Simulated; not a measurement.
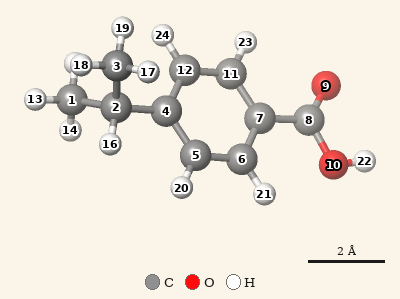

This is the input geometry for a relaxation of C$_{10}$H$_{12}$O$_{2}$. The picture is a ball-and-stick view, seen at a tilt.

The start comes from PBE-D4/def2-SVP.

Computed with RKS PBE0-D4/def2-TZVP.

The input:
```yaml
crystal:
  periodic: [false, false, false]
  atoms:
    - {symbol: C, position_ang: [-1.828086, -1.660918, -1.659428]}
    - {symbol: C, position_ang: [-0.496311, -1.813040, -0.904203]}
    - {symbol: C, position_ang: [-0.581965, -2.909885, 0.171474]}
    - {symbol: C, position_ang: [-0.032370, -0.489710, -0.315527]}
    - {symbol: C, position_ang: [1.180846, 0.096995, -0.727979]}
    - {symbol: C, position_ang: [1.619748, 1.314243, -0.192753]}
    - {symbol: C, position_ang: [0.842908, 1.975761, 0.778101]}
    - {symbol: C, position_ang: [1.253476, 3.271862, 1.386156]}
    - {symbol: O, position_ang: [0.614791, 3.881669, 2.228615]}
    - {symbol: O, position_ang: [2.440783, 3.730309, 0.904241]}
    - {symbol: C, position_ang: [-0.372770, 1.399532, 1.199202]}
    - {symbol: C, position_ang: [-0.801167, 0.184816, 0.658863]}
    - {symbol: H, position_ang: [-2.122459, -2.619588, -2.133727]}
    - {symbol: H, position_ang: [-1.757519, -0.890940, -2.453435]}
    - {symbol: H, position_ang: [-2.648594, -1.362552, -0.974230]}
    - {symbol: H, position_ang: [0.275391, -2.124383, -1.641832]}
    - {symbol: H, position_ang: [0.386409, -3.040350, 0.694470]}
    - {symbol: H, position_ang: [-0.863624, -3.882892, -0.280874]}
    - {symbol: H, position_ang: [-1.346784, -2.664271, 0.937309]}
    - {symbol: H, position_ang: [1.792997, -0.416041, -1.486981]}
    - {symbol: H, position_ang: [2.567710, 1.761264, -0.523352]}
    - {symbol: H, position_ang: [2.595617, 4.576175, 1.376722]}
    - {symbol: H, position_ang: [-0.965526, 1.931505, 1.958002]}
    - {symbol: H, position_ang: [-1.753472, -0.249570, 1.001163]}
basis:
  gaussian: {orbitals: def2-TZVP}
hamiltonian: {xc: pbe0, dispersion: d4}
relax: {f_tol: 0.005, max_steps: 150}
```

Run as
```bash
dft run in.yaml --threads 4 --pin off --events-out ev --progress --plain --max-ram 66560MiB --backend cuda --devices 0, --max-vram 37GiB
```

Predict the outcome.

Answer. The largest move after the best rigid fit is that of H22, 0.055 Å. Largest moves by element: H 0.055 Å, O 0.050 Å, C 0.041 Å. Among the contacts that change: C4–C5 1.409 → 1.391 Å, C4–C12 1.413 → 1.395 Å, C11–H23 1.100 → 1.083 Å, C5–H20 1.102 → 1.085 Å. Over 6 geometry steps the energy falls by 3.03 kcal/mol. The largest force component goes from 0.99 to 0.0025 eV/Å.

The structure at the end:

```xyz
24

C    -1.8091   -1.6424   -1.6422
C    -0.4860   -1.7942   -0.8971
C    -0.5789   -2.8796    0.1716
C    -0.0289   -0.4824   -0.3114
C     1.1677    0.0978   -0.7198
C     1.5996    1.3014   -0.1897
C     0.8310    1.9511    0.7693
C     1.2389    3.2364    1.3714
O     0.6096    3.8381    2.2038
O     2.4122    3.6951    0.8965
C    -0.3688    1.3810    1.1866
C    -0.7900    0.1805    0.6516
H    -2.0969   -2.5881   -2.1080
H    -1.7397   -0.8827   -2.4234
H    -2.6127   -1.3493   -0.9615
H     0.2744   -2.1024   -1.6231
H     0.3732   -3.0079    0.6906
H    -0.8566   -3.8365   -0.2773
H    -1.3363   -2.6311    0.9197
H     1.7715   -0.4051   -1.4681
H     2.5330    1.7407   -0.5172
H     2.5763    4.5299    1.3552
H    -0.9563    1.8995    1.9345
H    -1.7271   -0.2495    0.9880
```

After the run, drawn alike:

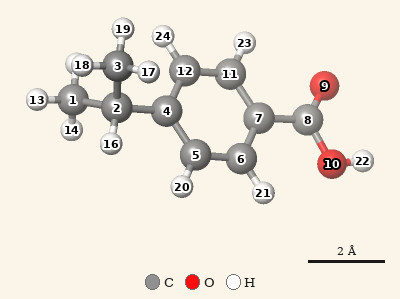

The PBE0-D4/def2-TZVP relaxation behind this (24 atoms in its input) took 46 s (wall time) on one NVIDIA H100 GPU, with 4 threads of AMD EPYC 7R13. The host and GPU were shared, and the program was a development build.
